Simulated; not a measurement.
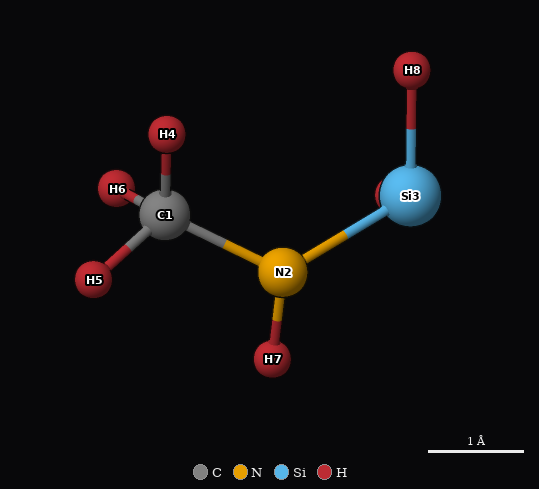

CH₆NSi (multiplicity 2) (coarse preliminary run), before the relaxation. Style: ball-and-stick. Shown at a tilt.

The start comes from a force field.

Theory: UKS PBE-D4/def2-SVP.

Input file:
```yaml
crystal:
  periodic: [false, false, false]
  atoms:
    - {symbol: C, position_ang: [-0.427300, 0.470300, -0.860600]}
    - {symbol: N, position_ang: [0.715400, -0.035600, -0.247800]}
    - {symbol: Si, position_ang: [0.668100, -1.069300, 1.092400]}
    - {symbol: H, position_ang: [-1.078700, -0.267100, -1.212400]}
    - {symbol: H, position_ang: [-0.191100, 1.091200, -1.772600]}
    - {symbol: H, position_ang: [-1.018700, 1.194700, -0.191800]}
    - {symbol: H, position_ang: [1.390400, 0.734900, -0.056800]}
    - {symbol: H, position_ang: [-0.400000, -1.980300, 0.918700]}
    - {symbol: H, position_ang: [0.430300, -0.185200, 2.313700]}
basis:
  gaussian: {orbitals: def2-SVP}
magnetization: {spin_polarized: true, initial_magnetization: 1}
hamiltonian: {xc: pbe, dispersion: d4}
relax: {f_tol: 0.03, max_steps: 200}
```

Q: What does the optimiser find from here?

A: Over 10 geometry steps the energy falls by 58.5 kJ/mol. The largest force component goes from 3.6 to 0.025 eV/Å. The atom that moves furthest after the best rigid fit is H9 (1.03 Å). By element the largest moves are H 1.03 Å, N 0.72 Å, Si 0.19 Å, C 0.16 Å. Near-neighbour distances that change, for instance: Si3–H8 1.415 → 1.517 Å, N2–Si3 1.693 → 1.758 Å, C1–H4 1.045 → 1.109 Å, C1–N2 1.392 → 1.450 Å. Among the angles between lasting bonds that change: Si3–N2–H7 108.9° → 116.7°, N2–C1–H4 113.8° → 109.8°, H5–C1–H6 103.4° → 107.4°.

Step by step:

```json
{"step": "0", "E − E(0), kJ/mol": "0.00", "largest force component, eV/Å": "3.6470"}
{"step": "1", "E − E(0), kJ/mol": "-34.72", "largest force component, eV/Å": "1.2580"}
{"step": "2", "E − E(0), kJ/mol": "-44.23", "largest force component, eV/Å": "0.2969"}
{"step": "3", "E − E(0), kJ/mol": "-48.89", "largest force component, eV/Å": "0.2773"}
{"step": "4", "E − E(0), kJ/mol": "-50.66", "largest force component, eV/Å": "0.2375"}
{"step": "5", "E − E(0), kJ/mol": "-53.08", "largest force component, eV/Å": "0.4019"}
{"step": "6", "E − E(0), kJ/mol": "-55.03", "largest force component, eV/Å": "0.3065"}
{"step": "7", "E − E(0), kJ/mol": "-57.60", "largest force component, eV/Å": "0.1669"}
{"step": "8", "E − E(0), kJ/mol": "-58.12", "largest force component, eV/Å": "0.1681"}
{"step": "9", "E − E(0), kJ/mol": "-58.38", "largest force component, eV/Å": "0.1414"}
{"step": "10", "E − E(0), kJ/mol": "-58.49", "largest force component, eV/Å": "0.0249"}
```

The structure at the end:

```xyz
9

C    -0.4691    0.5597   -0.9825
N     0.3367    0.3774    0.2086
Si    0.7173   -1.1736    0.9437
H    -1.1976   -0.2715   -1.0738
H     0.1213    0.5837   -1.9294
H    -1.0527    1.5051   -0.9310
H     1.0019    1.1399    0.3715
H    -0.5970   -1.9235    1.0436
H     1.2276   -0.8435    2.3321
```

The end point in the same view:

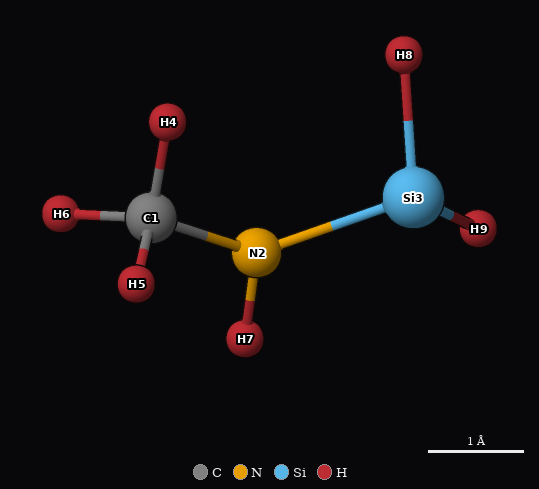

Run time: the run behind this (9 atoms in its input) took 22 s on 2 threads (processor not recorded). The program was a development build.
